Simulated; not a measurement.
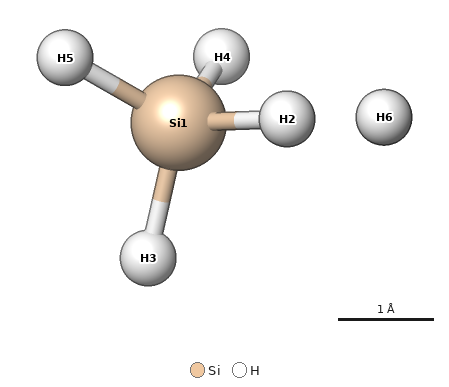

Figure 1. The starting structure (ball-and-stick view, seen at a tilt; atoms are numbered from 1 in the order of the input). Bond lengths as drawn: H–Si 1.49 to 1.54 Å.

Molecular dynamics, with input and output: SiH$_{5}$ (part 1 of 3)

- system: SiH$_{5}$, multiplicity 2
- method: UKS B3LYP/def2-SVP

It belongs to a series of runs on one base structure; here: dynamics from the highest image of the converged band. Figures and captions count atoms from 1; the log counts them from 0 in places.

**Input**
```yaml
crystal:
  periodic: [false, false, false]
  atoms:
    - { symbol: Si, position_ang: [-0.001994, 2.0e-06, -0.016923] }
    - { symbol: H, position_ang: [-0.006495, 7.0e-06, 1.527349] }
    - { symbol: H, position_ang: [1.41057, 0.0, -0.492176] }
    - { symbol: H, position_ang: [-0.70458, 1.22111, -0.503343] }
    - { symbol: H, position_ang: [-0.704581, -1.221111, -0.503329] }
    - { symbol: H, position_ang: [0.00848, -9.0e-06, 2.909823] }
magnetization:
  spin_polarized: true
  initial_magnetization: 1
basis:
  gaussian: { orbitals: def2-SVP }
hamiltonian:
  xc: b3lyp
md:
  timestep: 0.5
  n_steps: 200
  ensemble: nve
  temperature: 100.0
  initial_velocities: maxwell_boltzmann
  seed: 5125
```

Machine: 1 thread of Arm Neoverse V2, 24 GiB of memory available, shared host.

Launch command:
```bash
dft run input.yaml --threads 1 --pin off --max-ram 2048MiB --backend cpu --events-out ev --progress --plain --runs-dir out
```

**The program's output**
```
Engine: dft, aarch64-unknown-linux-gnu
Functional definition: B3LYP
  parameter a0 = 0.2
  parameter ax = 0.72
  parameter ac = 0.81
  exchange = (1 - a0 - ax)*slater_x + ax*b88_x + a0*exact_x
  correlation = (1 - ac)*vwn_rpa_c + ac*lyp_c
449 factors; integrals over basis functions are off by at most 6.8e-4 eV
mean field evaluation 1: about -7953.8085 eV, gradient 5.6e0 eV
mean field evaluation 2: about -7954.1171 eV, gradient 1.8e0 eV
mean field evaluation 4: about -7954.1560 eV, gradient 1.6e-1 eV
mean field evaluation 8: about -7954.1569 eV, gradient 6.6e-3 eV
mean field -7954.15685545 eV, -292.3098729165 hartree, gradient 2.5e-5 eV, S^2 0.753696; 0 other end points of the search recorded, 0 dependent functions left out
the calculation of the forces begins
reference -7954.15709038 eV, -292.3098815503 hartree; 10, 9 occupied and 33, 34 virtual orbitals, 449 factors
md step     0: t =     0.00 fs  T =   100.0 K  F+E_penalty+E_count = -7954.15685545 eV  E_kin = 0.051704 eV  conserved = -7954.10515145 eV  (21 SCF iters)
these checks for a lower state are left out or cut short: starts, cluster_reference, orbital_swaps, neighbouring_geometries, increment
449 factors; integrals over basis functions are off by at most 6.7e-4 eV
mean field evaluation 16: about -7954.1558 eV, gradient 1.9e-1 eV
mean field -7954.15611791 eV, -292.3098458126 hartree, gradient 1.1e-5 eV, S^2 0.753567; 0 other end points of the search recorded, 0 dependent functions left out
the calculation of the forces begins
reference -7954.15635289 eV, -292.3098544480 hartree; 10, 9 occupied and 33, 34 virtual orbitals, 449 factors
md step     1: t =     0.50 fs  T =    98.6 K  F+E_penalty+E_count = -7954.15611791 eV  E_kin = 0.050968 eV  conserved = -7954.10514986 eV  (21 SCF iters)
[... from here on the SCF iterations and repeated set-up lines of each step are left out, up to the last step ...]
md step     2: t =     1.00 fs  T =    95.2 K  F+E_penalty+E_count = -7954.15437482 eV  E_kin = 0.049234 eV  conserved = -7954.10514095 eV  (20 SCF iters)
md step     3: t =     1.50 fs  T =    90.2 K  F+E_penalty+E_count = -7954.15177796 eV  E_kin = 0.046652 eV  conserved = -7954.10512562 eV  (20 SCF iters)
md step     4: t =     2.00 fs  T =    84.1 K  F+E_penalty+E_count = -7954.14857879 eV  E_kin = 0.043473 eV  conserved = -7954.10510568 eV  (21 SCF iters)
md step     5: t =     2.50 fs  T =    77.4 K  F+E_penalty+E_count = -7954.14509955 eV  E_kin = 0.040016 eV  conserved = -7954.10508380 eV  (21 SCF iters)
md step     6: t =     3.00 fs  T =    70.8 K  F+E_penalty+E_count = -7954.14169074 eV  E_kin = 0.036628 eV  conserved = -7954.10506314 eV  (20 SCF iters)
md step     7: t =     3.50 fs  T =    65.1 K  F+E_penalty+E_count = -7954.13868093 eV  E_kin = 0.033635 eV  conserved = -7954.10504639 eV  (19 SCF iters)
md step     8: t =     4.00 fs  T =    60.5 K  F+E_penalty+E_count = -7954.13633046 eV  E_kin = 0.031294 eV  conserved = -7954.10503672 eV  (19 SCF iters)
md step     9: t =     4.50 fs  T =    57.6 K  F+E_penalty+E_count = -7954.13479211 eV  E_kin = 0.029757 eV  conserved = -7954.10503502 eV  (17 SCF iters)
md step    10: t =     5.00 fs  T =    56.2 K  F+E_penalty+E_count = -7954.13409392 eV  E_kin = 0.029053 eV  conserved = -7954.10504109 eV  (17 SCF iters)
md step    11: t =     5.50 fs  T =    56.3 K  F+E_penalty+E_count = -7954.13414200 eV  E_kin = 0.029089 eV  conserved = -7954.10505335 eV  (17 SCF iters)
md step    12: t =     6.00 fs  T =    57.4 K  F+E_penalty+E_count = -7954.13474449 eV  E_kin = 0.029675 eV  conserved = -7954.10506934 eV  (18 SCF iters)
md step    13: t =     6.50 fs  T =    59.1 K  F+E_penalty+E_count = -7954.13565098 eV  E_kin = 0.030565 eV  conserved = -7954.10508640 eV  (21 SCF iters)
md step    14: t =     7.00 fs  T =    60.9 K  F+E_penalty+E_count = -7954.13659684 eV  E_kin = 0.031496 eV  conserved = -7954.10510097 eV  (20 SCF iters)
md step    15: t =     7.50 fs  T =    62.4 K  F+E_penalty+E_count = -7954.13734897 eV  E_kin = 0.032238 eV  conserved = -7954.10511141 eV  (20 SCF iters)
md step    16: t =     8.00 fs  T =    63.1 K  F+E_penalty+E_count = -7954.13773781 eV  E_kin = 0.032621 eV  conserved = -7954.10511655 eV  (21 SCF iters)
md step    17: t =     8.50 fs  T =    63.0 K  F+E_penalty+E_count = -7954.13767667 eV  E_kin = 0.032560 eV  conserved = -7954.10511622 eV  (21 SCF iters)
md step    18: t =     9.00 fs  T =    62.0 K  F+E_penalty+E_count = -7954.13716474 eV  E_kin = 0.032054 eV  conserved = -7954.10511117 eV  (21 SCF iters)
md step    19: t =     9.50 fs  T =    60.3 K  F+E_penalty+E_count = -7954.13627582 eV  E_kin = 0.031173 eV  conserved = -7954.10510258 eV  (20 SCF iters)
md step    20: t =    10.00 fs  T =    58.1 K  F+E_penalty+E_count = -7954.13513778 eV  E_kin = 0.030045 eV  conserved = -7954.10509254 eV  (21 SCF iters)
md step    21: t =    10.50 fs  T =    55.7 K  F+E_penalty+E_count = -7954.13390533 eV  E_kin = 0.028822 eV  conserved = -7954.10508296 eV  (22 SCF iters)
md step    22: t =    11.00 fs  T =    53.5 K  F+E_penalty+E_count = -7954.13273241 eV  E_kin = 0.027658 eV  conserved = -7954.10507449 eV  (21 SCF iters)
md step    23: t =    11.50 fs  T =    51.6 K  F+E_penalty+E_count = -7954.13175167 eV  E_kin = 0.026683 eV  conserved = -7954.10506856 eV  (20 SCF iters)
md step    24: t =    12.00 fs  T =    50.3 K  F+E_penalty+E_count = -7954.13105669 eV  E_kin = 0.025991 eV  conserved = -7954.10506556 eV  (20 SCF iters)
md step    25: t =    12.50 fs  T =    49.6 K  F+E_penalty+E_count = -7954.13069482 eV  E_kin = 0.025630 eV  conserved = -7954.10506507 eV  (18 SCF iters)
md step    26: t =    13.00 fs  T =    49.5 K  F+E_penalty+E_count = -7954.13066998 eV  E_kin = 0.025603 eV  conserved = -7954.10506735 eV  (16 SCF iters)
md step    27: t =    13.50 fs  T =    50.1 K  F+E_penalty+E_count = -7954.13094917 eV  E_kin = 0.025878 eV  conserved = -7954.10507097 eV  (17 SCF iters)
md step    28: t =    14.00 fs  T =    51.1 K  F+E_penalty+E_count = -7954.13147840 eV  E_kin = 0.026403 eV  conserved = -7954.10507491 eV  (18 SCF iters)
md step    29: t =    14.50 fs  T =    52.5 K  F+E_penalty+E_count = -7954.13219899 eV  E_kin = 0.027121 eV  conserved = -7954.10507822 eV  (18 SCF iters)
md step    30: t =    15.00 fs  T =    54.1 K  F+E_penalty+E_count = -7954.13306272 eV  E_kin = 0.027983 eV  conserved = -7954.10508013 eV  (20 SCF iters)
md step    31: t =    15.50 fs  T =    56.0 K  F+E_penalty+E_count = -7954.13404205 eV  E_kin = 0.028962 eV  conserved = -7954.10508051 eV  (20 SCF iters)
md step    32: t =    16.00 fs  T =    58.1 K  F+E_penalty+E_count = -7954.13513210 eV  E_kin = 0.030052 eV  conserved = -7954.10507994 eV  (21 SCF iters)
md step    33: t =    16.50 fs  T =    60.5 K  F+E_penalty+E_count = -7954.13634315 eV  E_kin = 0.031264 eV  conserved = -7954.10507949 eV  (21 SCF iters)
md step    34: t =    17.00 fs  T =    63.1 K  F+E_penalty+E_count = -7954.13768435 eV  E_kin = 0.032604 eV  conserved = -7954.10508058 eV  (21 SCF iters)
md step    35: t =    17.50 fs  T =    65.9 K  F+E_penalty+E_count = -7954.13914196 eV  E_kin = 0.034057 eV  conserved = -7954.10508458 eV  (21 SCF iters)
md step    36: t =    18.00 fs  T =    68.8 K  F+E_penalty+E_count = -7954.14065822 eV  E_kin = 0.035566 eV  conserved = -7954.10509255 eV  (21 SCF iters)
md step    37: t =    18.50 fs  T =    71.6 K  F+E_penalty+E_count = -7954.14211702 eV  E_kin = 0.037013 eV  conserved = -7954.10510447 eV  (20 SCF iters)
md step    38: t =    19.00 fs  T =    73.9 K  F+E_penalty+E_count = -7954.14334439 eV  E_kin = 0.038225 eV  conserved = -7954.10511941 eV  (21 SCF iters)
md step    39: t =    19.50 fs  T =    75.4 K  F+E_penalty+E_count = -7954.14412555 eV  E_kin = 0.038991 eV  conserved = -7954.10513463 eV  (21 SCF iters)
md step    40: t =    20.00 fs  T =    75.6 K  F+E_penalty+E_count = -7954.14424201 eV  E_kin = 0.039095 eV  conserved = -7954.10514720 eV  (21 SCF iters)
md step    41: t =    20.50 fs  T =    74.2 K  F+E_penalty+E_count = -7954.14351889 eV  E_kin = 0.038365 eV  conserved = -7954.10515378 eV  (21 SCF iters)
md step    42: t =    21.00 fs  T =    71.0 K  F+E_penalty+E_count = -7954.14187512 eV  E_kin = 0.036724 eV  conserved = -7954.10515131 eV  (21 SCF iters)
md step    43: t =    21.50 fs  T =    66.2 K  F+E_penalty+E_count = -7954.13936486 eV  E_kin = 0.034225 eV  conserved = -7954.10513943 eV  (20 SCF iters)
md step    44: t =    22.00 fs  T =    60.1 K  F+E_penalty+E_count = -7954.13619165 eV  E_kin = 0.031073 eV  conserved = -7954.10511866 eV  (21 SCF iters)
md step    45: t =    22.50 fs  T =    53.4 K  F+E_penalty+E_count = -7954.13269498 eV  E_kin = 0.027603 eV  conserved = -7954.10509194 eV  (21 SCF iters)
md step    46: t =    23.00 fs  T =    46.9 K  F+E_penalty+E_count = -7954.12930255 eV  E_kin = 0.024239 eV  conserved = -7954.10506397 eV  (20 SCF iters)
md step    47: t =    23.50 fs  T =    41.4 K  F+E_penalty+E_count = -7954.12645797 eV  E_kin = 0.021418 eV  conserved = -7954.10504002 eV  (19 SCF iters)
md step    48: t =    24.00 fs  T =    37.7 K  F+E_penalty+E_count = -7954.12453931 eV  E_kin = 0.019515 eV  conserved = -7954.10502468 eV  (19 SCF iters)
md step    49: t =    24.50 fs  T =    36.3 K  F+E_penalty+E_count = -7954.12378841 eV  E_kin = 0.018767 eV  conserved = -7954.10502118 eV  (20 SCF iters)
md step    50: t =    25.00 fs  T =    37.2 K  F+E_penalty+E_count = -7954.12426561 eV  E_kin = 0.019236 eV  conserved = -7954.10502920 eV  (18 SCF iters)
md step    51: t =    25.50 fs  T =    40.2 K  F+E_penalty+E_count = -7954.12584590 eV  E_kin = 0.020799 eV  conserved = -7954.10504709 eV  (18 SCF iters)
md step    52: t =    26.00 fs  T =    44.8 K  F+E_penalty+E_count = -7954.12824817 eV  E_kin = 0.023177 eV  conserved = -7954.10507104 eV  (17 SCF iters)
md step    53: t =    26.50 fs  T =    50.3 K  F+E_penalty+E_count = -7954.13109382 eV  E_kin = 0.025997 eV  conserved = -7954.10509659 eV  (18 SCF iters)
md step    54: t =    27.00 fs  T =    55.8 K  F+E_penalty+E_count = -7954.13397685 eV  E_kin = 0.028857 eV  conserved = -7954.10511942 eV  (20 SCF iters)
md step    55: t =    27.50 fs  T =    60.7 K  F+E_penalty+E_count = -7954.13653058 eV  E_kin = 0.031394 eV  conserved = -7954.10513630 eV  (19 SCF iters)
md step    56: t =    28.00 fs  T =    64.5 K  F+E_penalty+E_count = -7954.13847904 eV  E_kin = 0.033334 eV  conserved = -7954.10514501 eV  (19 SCF iters)
md step    57: t =    28.50 fs  T =    66.8 K  F+E_penalty+E_count = -7954.13967045 eV  E_kin = 0.034524 eV  conserved = -7954.10514608 eV  (20 SCF iters)
md step    58: t =    29.00 fs  T =    67.6 K  F+E_penalty+E_count = -7954.14008464 eV  E_kin = 0.034946 eV  conserved = -7954.10513886 eV  (19 SCF iters)
md step    59: t =    29.50 fs  T =    67.1 K  F+E_penalty+E_count = -7954.13983068 eV  E_kin = 0.034706 eV  conserved = -7954.10512497 eV  (19 SCF iters)
md step    60: t =    30.00 fs  T =    65.8 K  F+E_penalty+E_count = -7954.13912564 eV  E_kin = 0.034019 eV  conserved = -7954.10510620 eV  (19 SCF iters)
md step    61: t =    30.50 fs  T =    64.2 K  F+E_penalty+E_count = -7954.13826612 eV  E_kin = 0.033181 eV  conserved = -7954.10508481 eV  (20 SCF iters)
md step    62: t =    31.00 fs  T =    62.9 K  F+E_penalty+E_count = -7954.13759187 eV  E_kin = 0.032528 eV  conserved = -7954.10506337 eV  (21 SCF iters)
md step    63: t =    31.50 fs  T =    62.7 K  F+E_penalty+E_count = -7954.13744377 eV  E_kin = 0.032399 eV  conserved = -7954.10504450 eV  (21 SCF iters)
md step    64: t =    32.00 fs  T =    64.0 K  F+E_penalty+E_count = -7954.13811917 eV  E_kin = 0.033088 eV  conserved = -7954.10503143 eV  (19 SCF iters)
md step    65: t =    32.50 fs  T =    67.3 K  F+E_penalty+E_count = -7954.13982535 eV  E_kin = 0.034799 eV  conserved = -7954.10502644 eV  (19 SCF iters)
md step    66: t =    33.00 fs  T =    72.7 K  F+E_penalty+E_count = -7954.14264072 eV  E_kin = 0.037609 eV  conserved = -7954.10503169 eV  (21 SCF iters)
md step    67: t =    33.50 fs  T =    80.1 K  F+E_penalty+E_count = -7954.14648567 eV  E_kin = 0.041438 eV  conserved = -7954.10504733 eV  (20 SCF iters)
md step    68: t =    34.00 fs  T =    89.1 K  F+E_penalty+E_count = -7954.15111538 eV  E_kin = 0.046043 eV  conserved = -7954.10507263 eV  (20 SCF iters)
md step    69: t =    34.50 fs  T =    98.7 K  F+E_penalty+E_count = -7954.15613525 eV  E_kin = 0.051030 eV  conserved = -7954.10510490 eV  (20 SCF iters)
md step    70: t =    35.00 fs  T =   108.1 K  F+E_penalty+E_count = -7954.16104459 eV  E_kin = 0.055905 eV  conserved = -7954.10513985 eV  (20 SCF iters)
md step    71: t =    35.50 fs  T =   116.3 K  F+E_penalty+E_count = -7954.16530488 eV  E_kin = 0.060133 eV  conserved = -7954.10517207 eV  (20 SCF iters)
md step    72: t =    36.00 fs  T =   122.3 K  F+E_penalty+E_count = -7954.16842465 eV  E_kin = 0.063229 eV  conserved = -7954.10519541 eV  (20 SCF iters)
md step    73: t =    36.50 fs  T =   125.4 K  F+E_penalty+E_count = -7954.17005060 eV  E_kin = 0.064845 eV  conserved = -7954.10520572 eV  (20 SCF iters)
md step    74: t =    37.00 fs  T =   125.4 K  F+E_penalty+E_count = -7954.17004166 eV  E_kin = 0.064842 eV  conserved = -7954.10519951 eV  (21 SCF iters)
md step    75: t =    37.50 fs  T =   122.5 K  F+E_penalty+E_count = -7954.16851638 eV  E_kin = 0.063340 eV  conserved = -7954.10517666 eV  (20 SCF iters)
md step    76: t =    38.00 fs  T =   117.4 K  F+E_penalty+E_count = -7954.16585213 eV  E_kin = 0.060712 eV  conserved = -7954.10514042 eV  (20 SCF iters)
md step    77: t =    38.50 fs  T =   111.3 K  F+E_penalty+E_count = -7954.16263148 eV  E_kin = 0.057534 eV  conserved = -7954.10509741 eV  (20 SCF iters)
md step    78: t =    39.00 fs  T =   105.4 K  F+E_penalty+E_count = -7954.15953898 eV  E_kin = 0.054483 eV  conserved = -7954.10505609 eV  (19 SCF iters)
md step    79: t =    39.50 fs  T =   101.0 K  F+E_penalty+E_count = -7954.15722838 eV  E_kin = 0.052203 eV  conserved = -7954.10502503 eV  (20 SCF iters)
md step    80: t =    40.00 fs  T =    99.0 K  F+E_penalty+E_count = -7954.15618990 eV  E_kin = 0.051179 eV  conserved = -7954.10501108 eV  (19 SCF iters)
md step    81: t =    40.50 fs  T =    99.9 K  F+E_penalty+E_count = -7954.15664876 eV  E_kin = 0.051633 eV  conserved = -7954.10501604 eV  (19 SCF iters)
md step    82: t =    41.00 fs  T =   103.5 K  F+E_penalty+E_count = -7954.15852701 eV  E_kin = 0.053488 eV  conserved = -7954.10503855 eV  (16 SCF iters)
md step    83: t =    41.50 fs  T =   109.1 K  F+E_penalty+E_count = -7954.16146984 eV  E_kin = 0.056397 eV  conserved = -7954.10507295 eV  (19 SCF iters)
md step    84: t =    42.00 fs  T =   115.7 K  F+E_penalty+E_count = -7954.16493220 eV  E_kin = 0.059821 eV  conserved = -7954.10511113 eV  (19 SCF iters)
md step    85: t =    42.50 fs  T =   122.1 K  F+E_penalty+E_count = -7954.16830003 eV  E_kin = 0.063154 eV  conserved = -7954.10514603 eV  (20 SCF iters)
md step    86: t =    43.00 fs  T =   127.3 K  F+E_penalty+E_count = -7954.17101099 eV  E_kin = 0.065840 eV  conserved = -7954.10517107 eV  (19 SCF iters)
md step    87: t =    43.50 fs  T =   130.5 K  F+E_penalty+E_count = -7954.17265527 eV  E_kin = 0.067473 eV  conserved = -7954.10518255 eV  (19 SCF iters)
md step    88: t =    44.00 fs  T =   131.2 K  F+E_penalty+E_count = -7954.17303600 eV  E_kin = 0.067857 eV  conserved = -7954.10517947 eV  (21 SCF iters)
md step    89: t =    44.50 fs  T =   129.6 K  F+E_penalty+E_count = -7954.17218780 eV  E_kin = 0.067024 eV  conserved = -7954.10516359 eV  (20 SCF iters)
```

Cost: the B3LYP/def2-SVP dynamics run behind this (6 atoms in its input) needed 2.9 min (wall time) on one thread of Arm Neoverse V2. The machine was shared, so the time is rough. The program was a development build.
